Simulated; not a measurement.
# Band structure of BP

A single layer of BP with a hexagonal cell, flat; a = 3.195 Å in the plane. The bands below were calculated with the PBEsol functional (a plane-wave cutoff of 420 eV and 9 × 9 × 1 k-points). Dots are the computed points. Zero is the top of the valence band.

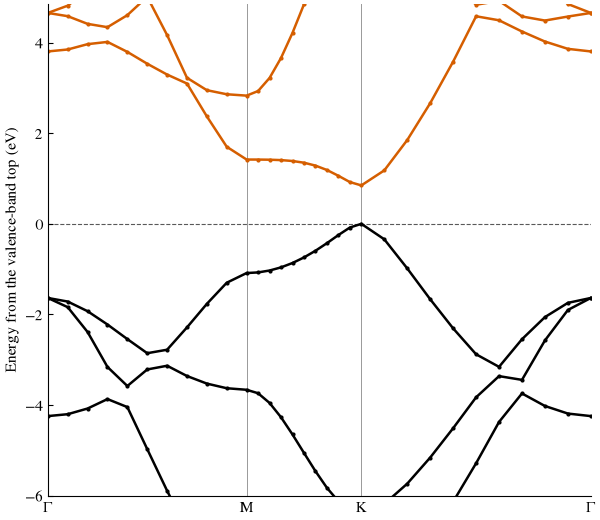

Both band edges lie at K on this path. The gap is 0.85 eV and direct on this path, to within 0.01 eV. PBEsol as a rule gives too small a gap, so the measured one is probably larger.

Cost of the run (SCF and bands, PBEsol, BP, 2 atoms, k-mesh 9×9×1, cutoff 420 eV): 1.9 s of wall time on 4 threads of Arm Neoverse V1, shared host.
